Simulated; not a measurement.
U⁸⁺ (Z = 92, 84 electrons); electrons: [Xe] 4f14 5d10 6s2 6p4. Method: scalar-relativistic Kohn-Sham, SCAN, spin-unpolarised, spherical densities, finite nucleus; computed with the in-house radial solver.

```
Z 92
configuration [Hg] 6p4 7s0 5f0
relativity scalar-relativistic
functional scan,scan
spin unpolarised
nucleus finite rms 5.8571 fm
c 137.035999084
```

Wanted: the number of electrons inside radius r (solid) and the radial density 4πr²ρ (dashed).

The count levels off at 84 electrons. Half of them lie within 0.310 bohr, 90 % within 1.05 bohr and 99 % within 2.01 bohr. The radial density has minima at 0.0173, 0.0749 and 0.209 bohr, where the count stands at 1.8, 10.9 and 30.1; these part the shells that the density resolves.

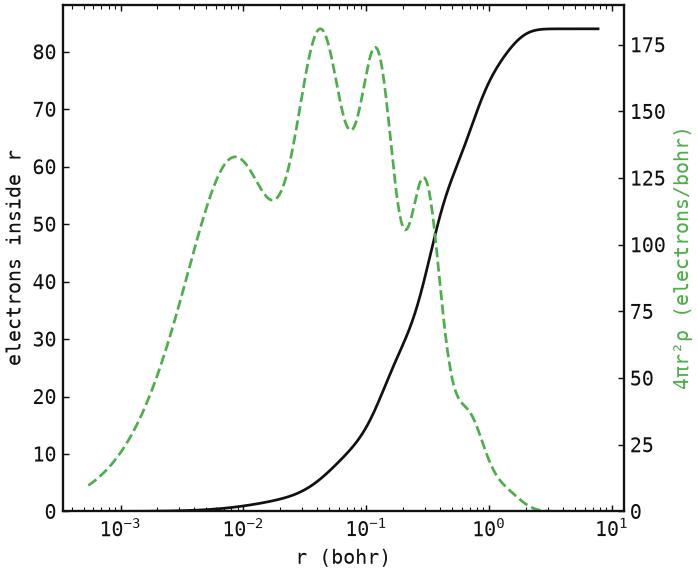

Time and hardware: the run behind this took 0.16 s of wall time on one thread (processor not recorded).
